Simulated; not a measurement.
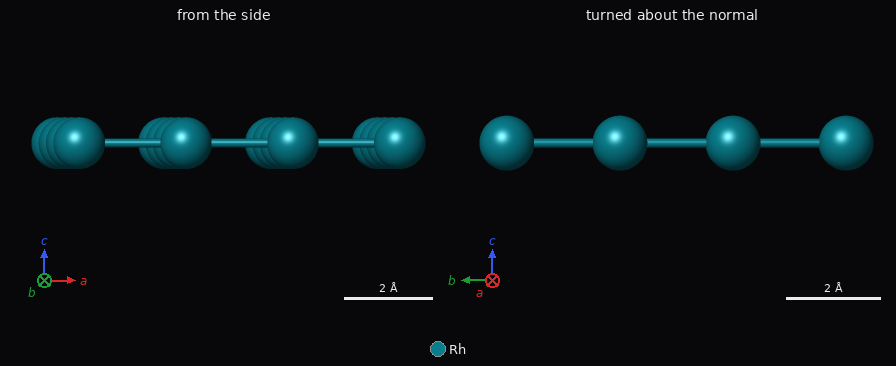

A ball-and-stick picture of a periodic sheet, seen from the side and turned about the normal. The surface normal points up in side views; the vacuum is left out. 4×4 cells are drawn in the plane, with atoms at the edges repeated.

The cell holds 1 Rh.

Question: What is its extent along the surface normal?

Answer: About 0.0 Å from the lowest to the highest atom.

Question: Describe the bonding.

Answer: Each Rh has four Rh in a square planar arrangement at about 2.4 Å. The contacts within bonding distance build Rh layers parallel to the surface.

Its origin is a structure type filled with this element by a generator (whether the element takes this form wasn't checked). Relaxation method: DFT PBE, scalar-relativistic, plane waves, PAW.

Run time: the PBE cell relaxation behind this took 3.7 min of wall time on one thread of Arm Neoverse V2, with a peak memory of 0.7 GiB. The host was shared, and the program was a development build.
